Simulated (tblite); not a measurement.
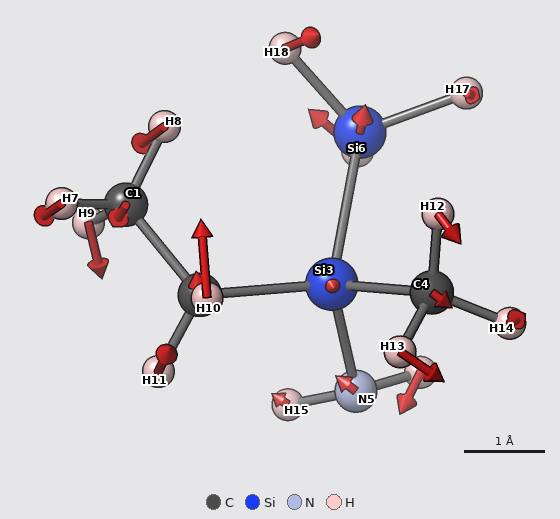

A relaxation of C3H13NSi2 (charge +1, multiplicity 2). The starting structure is drawn; red arrows show the displacements, at their true length. The two geometries are superimposed by the best rigid fit.

Style: ball-and-stick. Shown from a free direction.

Method: GFN2-xTB geometry optimisation, gas phase (tblite). 

What did the optimiser do to the structure, and how much energy did it gain?

Answer. The atom that moves furthest after the best rigid fit is an H atom (1.01 Å). Largest moves by element: H 1.01 Å, C 0.58 Å, Si 0.44 Å, N 0.34 Å. Some distances before and after: Si–Si 2.218 → 2.570 Å, N–Si 1.802 → 1.700 Å, C–Si 1.837 → 1.910 Å, H–N 1.047 → 1.008 Å. Bond angles that change, for instance: Si–N–H 109.6° → 124.6°, Si–N–H 109.5° → 124.1°, C–Si–Si 114.1° → 100.6°. Among other motions, groups turn about C–Si by about 45°. The energy falls by 117.6 kJ/mol in 254 geometry steps. The run took 2 s on 1 thread of Arm Neoverse V1, on a shared host.
